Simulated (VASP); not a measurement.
# InSe monolayer under biaxial strain, part 2 of 7

How do the gap and the band positions of InSe monolayer follow biaxial strain?

VASP 6.6.1, plane waves and PAW; the level of theory is named at each step.

So far, gap on the k-mesh (eV): step 2 (relaxing the monolayer) 1.63.

## (4) Potential and states of the slab

Level of this step: PBE with D3(BJ); plane waves and PAW (In, Se) (VASP).

A static run writes the electrostatic potential without exchange and correlation (LVHAR), which is flat in the vacuum and gives the level to count from. The dipole correction cancels the field that unlike faces would set up across the vacuum.

INCAR

```
SYSTEM = InSe
PREC = Normal
ENCUT = 350
EDIFF = 1E-06
NELM = 120
ISMEAR = 0
SIGMA = 0.03
LREAL = .FALSE.
ALGO = Fast
GGA = PE
IVDW = 12
NBANDS = 15
LORBIT = 11
LWAVE = .FALSE.
LCHARG = .TRUE.
IDIPOL = 3
LDIPOL = .TRUE.
DIPOL = 0.5 0.5 0.5
LVHAR = .TRUE.
LVACPOTAV = .TRUE.
NEDOS = 1500
LELF = .TRUE.
```

POSCAR

```
InSe
1.0
    4.0377204480      0.0000000000      0.0000000000
   -2.0188602240      3.4967684814      0.0000000000
    0.0000000000      0.0000000000     22.0000000000
In Se
2 2
Direct
    0.3333333333      0.6666666667      0.4366860628
    0.3333333333      0.6666666667      0.5633139372
    0.6666666667      0.3333333333      0.3773759262
    0.6666666667      0.3333333333      0.6226240738
```

KPOINTS

```
Automatic mesh
0
Gamma
9 9 1
0 0 0
```

KPOINTS_OPT

```
Line mode
14
Line-mode
Reciprocal
  0.00000000   0.00000000   0.00000000 GAMMA
  0.50000000   0.00000000   0.00000000 M

  0.50000000   0.00000000   0.00000000 M
  0.33333333   0.33333333   0.00000000 K

  0.33333333   0.33333333   0.00000000 K
  0.00000000   0.00000000   0.00000000 GAMMA
```

The projector-augmented-wave data sets are In and Se (PBE family, release 64).

Run with:

```
> mpirun -np 4 vasp_std
```

Log:

```text
[banner, memory and clock lines left out]
running    4 mpi-ranks, on    1 nodes
 distrk:  each k-point on    4 cores,    1 groups
 distr:  one band on    1 cores,    4 groups

 POSCAR found type information on POSCAR InSe
 POSCAR found :  2 types and       4 ions
 LDA part: xc-table for (Slater+PW92), standard interpolation
|                                                                             |
|           W    W    AA    RRRRR   N    N  II  N    N   GGGG   !!!           |
|           W    W   A  A   R    R  NN   N  II  NN   N  G    G  !!!           |
|           W    W  A    A  R    R  N N  N  II  N N  N  G       !!!           |
|           W WW W  AAAAAA  RRRRR   N  N N  II  N  N N  G  GGG   !            |
|           WW  WW  A    A  R   R   N   NN  II  N   NN  G    G                |
|           W    W  A    A  R    R  N    N  II  N    N   GGGG   !!!           |
|                                                                             |
|     The number of bands has been changed from the values supplied in        |
|     The orbitals not found in the WAVECAR file will be initialized with     |
|     random numbers, which is usually adequate. For correlated               |
|     calculations, however, you should redo the groundstate calculation.     |
|     I found NBANDS = 15. Now, NBANDS = 16.                                  |
|                                                                             |

 POSCAR, INCAR and KPOINTS ok, starting setup
 FFT: planning ... GRIDC
 FFT: planning ... GRID_SOFT
 FFT: planning ... GRID
 WAVECAR not read
 entering main loop
       N       E                     dE             d eps       ncg     rms          rms(c)
DAV:   1     0.972996187854E+02    0.97300E+02   -0.43850E+03   384   0.570E+02
DAV:   2    -0.187870058617E+01   -0.99178E+02   -0.93231E+02   544   0.121E+02
DAV:   3    -0.144028766887E+02   -0.12524E+02   -0.12406E+02   528   0.500E+01
DAV:   4    -0.147063899569E+02   -0.30351E+00   -0.30332E+00   464   0.952E+00
DAV:   5    -0.147125945562E+02   -0.62046E-02   -0.62034E-02   544   0.125E+00    0.655E+00
RMM:   6    -0.142622350217E+02    0.45036E+00   -0.52251E-01   421   0.272E+00    0.385E+00
RMM:   7    -0.142119359605E+02    0.50299E-01   -0.31818E-01   433   0.225E+00    0.970E-01
RMM:   8    -0.141990502028E+02    0.12886E-01   -0.35422E-02   437   0.923E-01    0.188E-01
RMM:   9    -0.141990859299E+02   -0.35727E-04   -0.42153E-03   485   0.376E-01    0.152E-01
RMM:  10    -0.141992382550E+02   -0.15233E-03   -0.72252E-04   486   0.156E-01    0.866E-02
RMM:  11    -0.141992508895E+02   -0.12635E-04   -0.23004E-04   480   0.846E-02    0.320E-02
RMM:  12    -0.141992771567E+02   -0.26267E-04   -0.80698E-05   486   0.434E-02    0.106E-02
RMM:  13    -0.141993207910E+02   -0.43634E-04   -0.35557E-05   475   0.270E-02    0.132E-02
RMM:  14    -0.141993671429E+02   -0.46352E-04   -0.10130E-05   468   0.139E-02    0.559E-03
RMM:  15    -0.141993833305E+02   -0.16188E-04   -0.57707E-06   433   0.858E-03    0.643E-03
RMM:  16    -0.141993974309E+02   -0.14100E-04   -0.47073E-06   447   0.835E-03    0.528E-03
RMM:  17    -0.141994005997E+02   -0.31689E-05   -0.42143E-07   343   0.310E-03    0.496E-03
RMM:  18    -0.141994100979E+02   -0.94982E-05   -0.87893E-07   372   0.350E-03    0.320E-03
RMM:  19    -0.141994112575E+02   -0.11596E-05   -0.64520E-08   227   0.138E-03    0.203E-03
RMM:  20    -0.141994162707E+02   -0.50132E-05   -0.33310E-07   334   0.202E-03    0.396E-04
RMM:  21    -0.141994163113E+02   -0.40594E-07   -0.54463E-09   171   0.788E-04
|                                                                             |
|           W    W    AA    RRRRR   N    N  II  N    N   GGGG   !!!           |
|           W    W   A  A   R    R  NN   N  II  NN   N  G    G  !!!           |
|           W    W  A    A  R    R  N N  N  II  N N  N  G       !!!           |
|           W WW W  AAAAAA  RRRRR   N  N N  II  N  N N  G  GGG   !            |
|           WW  WW  A    A  R   R   N   NN  II  N   NN  G    G                |
|           W    W  A    A  R    R  N    N  II  N    N   GGGG   !!!           |
|                                                                             |
|     Did not find any points to average over, which means that no vacuum     |
|     field-free region was found. Please increase the size of  your cell     |
|     in the dimension of the dipole correction to obtain accurate            |
|     workfunction values.                                                    |
|                                                                             |

   1 F= -.15081197E+02 E0= -.15081197E+02  d E =-.942871E-11
 Start KPOINTS_OPT (optional k-point list driver)
k-point batch [1-12\42]
       N       E                     dE             ncg
DAV:   1    -0.285917105675E+03   -0.23548E+04      384
DAV:   2    -0.138852861906E+04   -0.11026E+04      560
DAV:   3    -0.153964630620E+04   -0.15112E+03      512
DAV:   4    -0.154319604653E+04   -0.35497E+01      472
DAV:   5    -0.154327694861E+04   -0.80902E-01      552
DAV:   6    -0.154327970543E+04   -0.27568E-02      512
DAV:   7    -0.154327981800E+04   -0.11257E-03      560
DAV:   8    -0.154327982439E+04   -0.63946E-05      408
DAV:   9    -0.154327982474E+04   -0.35288E-06      376
[...]
k-point batch [37-42\42]
       N       E                     dE             ncg
DAV:   1     0.188243552351E+04   -0.46101E+03      192
DAV:   2     0.136593479214E+04   -0.51650E+03      288
DAV:   3     0.129448908408E+04   -0.71446E+02      272
DAV:   4     0.129302068151E+04   -0.14684E+01      224
DAV:   5     0.129298093048E+04   -0.39751E-01      264
DAV:   6     0.129297907899E+04   -0.18515E-02      264
DAV:   7     0.129297899639E+04   -0.82597E-04      304
DAV:   8     0.129297899478E+04   -0.16150E-05      208
DAV:   9     0.129297899468E+04   -0.91577E-07      224
```

Wall time 36 s (4 MPI ranks of AMD EPYC 7571, shared host); peak memory 0.54 GiB.

Parts of OUTCAR (step 4):

```text
The static configuration has the point symmetry D_3h.

 Found     12 irreducible k-points:

   k-points           NKPTS =     12   k-points in BZ     NKDIM =     12   number of bands    NBANDS=     16

   NELECT =      18.0000    total number of electrons

 E-fermi :  -2.8048

 k-point     1 :       0.0000    0.0000    0.0000
  band No.  band energies     occupation
    ...
      5      -3.3717      2.00000
      6      -3.3717      2.00000
      7      -3.2993      2.00000
      8      -3.2993      2.00000
      9      -3.0015      2.00000
     10      -1.3024      0.00000
     11      -0.0815      0.00000
     12       2.1366      0.00000
     13       2.1366      0.00000
     14       2.6924      0.00000
    ...

 k-point     2 :       0.1111    0.0000    0.0000
  band No.  band energies     occupation
    ...
      5      -4.0246      2.00000
      6      -3.9111      2.00000
      7      -3.5177      2.00000
      8      -3.4284      2.00000
      9      -2.9396      2.00000
     10      -0.7411      0.00000
     11       0.5034      0.00000
     12       1.5204      0.00000
     13       2.2434      0.00000
     14       2.7005      0.00000
    ...

 Edisp (eV)   -0.88178

  Total      -0.02543    -0.02543    -0.00575     0.00000     0.00000    -0.00000
  in kB      -0.13119    -0.13119    -0.02967     0.00000     0.00000    -0.00000
  external pressure =       -0.10 kB  Pullay stress =        0.00 kB

 POSITION                                       TOTAL-FORCE (eV/Angst)
 -----------------------------------------------------------------------------------
     -0.00000      2.33118      9.60709         0.000000      0.000000     -0.004978
     -0.00000      2.33118     12.39291         0.000000      0.000000      0.004978
      2.01886      1.16559      8.30227        -0.000000     -0.000000      0.000669
      2.01886      1.16559     13.69773        -0.000000     -0.000000     -0.000669
 -----------------------------------------------------------------------------------
    total drift:                                0.000003     -0.000002      0.000000

  FREE ENERGIE OF THE ION-ELECTRON SYSTEM (eV)
  ---------------------------------------------------
  free  energy   TOTEN  =       -15.0811973754 eV

  energy  without entropy=      -15.0811973754  energy(sigma->0) =      -15.08119738

 vacuum level on the upper side and lower side of the slab         3.093         3.093

[... 11 parts as in an earlier step ...]

[... 3 further parts left out ...]
```

This step gave:

```yaml
electronic_cycles: 21
fermi_energy: -2.805 eV
least_gap_on_mesh_and_path: 1.628 eV
least_direct_gap_on_mesh_and_path: 1.699 eV
vacuum_levels: 3.093, 3.093 eV
ionisation_potentials_of_the_upper_and_lower_face: 6.024, 6.024 eV
electron_affinities_of_the_upper_and_lower_face: 4.395, 4.395 eV
```

The electronic bands at the labelled points (eV, zero at the valence-band top; v1 is the highest filled band, c1 the lowest empty one):

| point | v4 | v3 | v2 | v1 | c1 | c2 | c3 | c4 |
| --- | --- | --- | --- | --- | --- | --- | --- | --- |
| Γ | -0.44 | -0.37 | -0.37 | -0.07 | 1.63 | 2.85 | 5.07 | 5.07 |
| M | -1.50 | -1.46 | -1.29 | -0.92 | 2.32 | 2.34 | 4.25 | 4.54 |
| K | -2.70 | -1.70 | -1.23 | -1.07 | 2.56 | 3.12 | 4.01 | 5.06 |
| Γ | -0.44 | -0.37 | -0.37 | -0.07 | 1.63 | 2.85 | 5.07 | 5.07 |

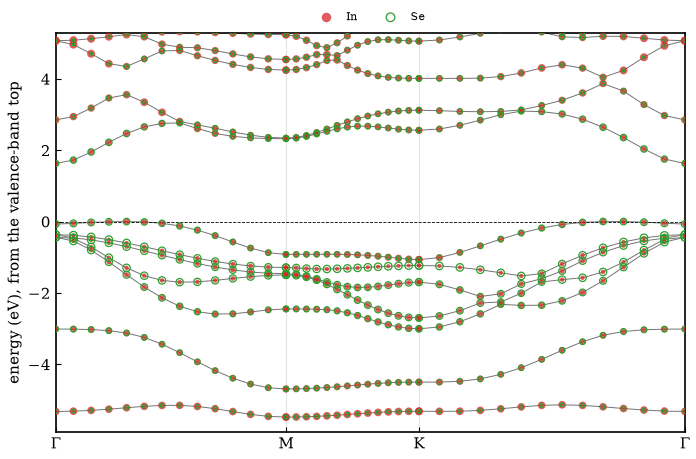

Electronic bands along the path; dots are coloured as in the legend, and their area grows with the weight.

Zero at the Fermi level. The planar average of the electrostatic potential by height:

| height (Å) | planar average of the electrostatic potential (eV) |
| --- | --- |
| 0 | 5.90 |
| 2 | 5.90 |
| 4 | 5.90 |
| 6 | 5.86 |
| 8 | -4.12 |
| 10 | -4.13 |
| 12 | -4.13 |
| 14 | -4.12 |
| 16 | 5.86 |
| 18 | 5.90 |
| 20 | 5.90 |

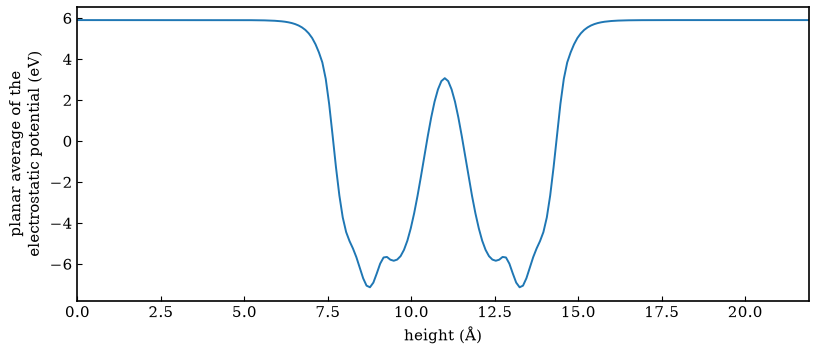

Planar average of the electrostatic potential, plotted against height.

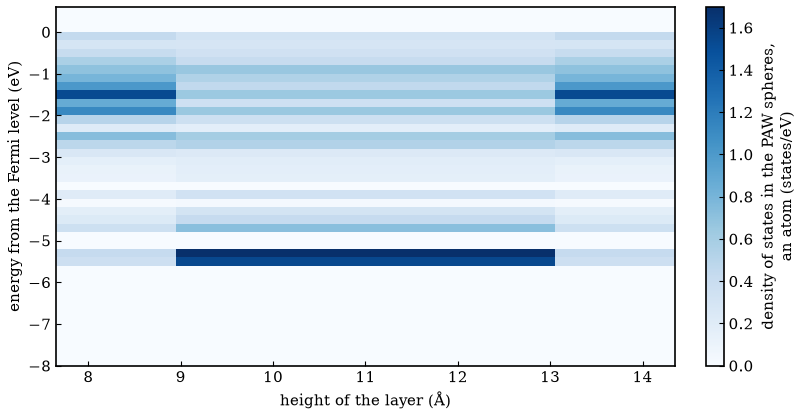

Density of states in the PAW spheres, an atom over height of the layer and energy from the Fermi level.

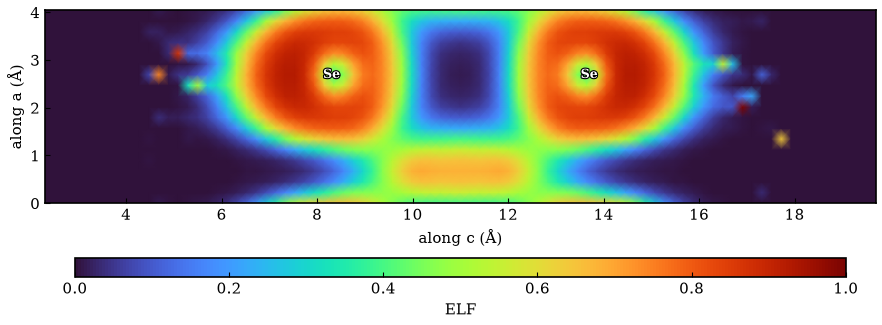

ELF in the ca plane at fractional y = 0.333, with atoms of Se within 0.2 Å of it. It is the smooth field of the valence electrons, not physical close to the nuclei. The far vacuum is left out of the map.

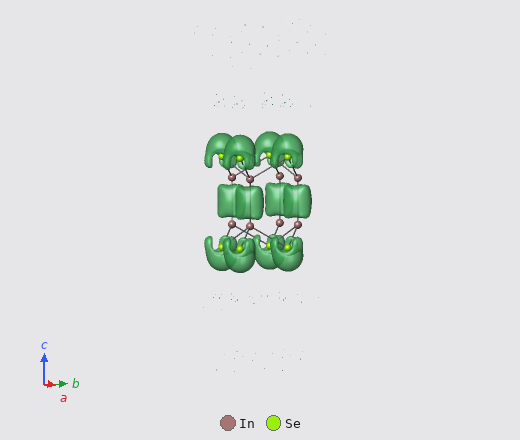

Surface of ELF = 0.85. 2×2×1 cells are drawn.

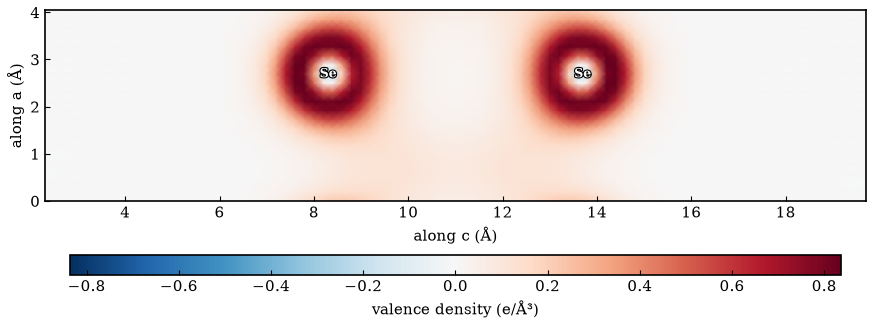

Valence density in the ca plane at fractional y = 0.333, with atoms of Se within 0.2 Å of it. It is the smooth field of the valence electrons, not physical close to the nuclei. The far vacuum is left out of the map.

The map of layer states is cut here 0.5 eV above the Fermi level, so it leaves out the states above that.

The vacuum level lies 6.02 eV above the highest filled level at the upper face; both faces agree, as the slab has next to no dipole.

The program found no field-free point at its default tolerance, but its printed level agrees with the flat part of the planar average.

(Continued in part 3 of 7.)

[Lines on the potential files, build, host, timing and source positions are cut from VASP's logs without a mark.]

[Logs are printed without paths, hosts, clocks, repeated set-up lines and the standing remarks that a program may print on its own settings, such as how far it seeks lower states.]

[Hosts, paths, dates, database ids (printed as entryN), source tags and the programs' standing remarks are cut or masked in the printed files.]

[Runs that stopped without an error message from VASP are left out.]

[In band tables of VASP the shares of atoms and orbitals are scaled to a sum of 1 inside the atoms' spheres.]
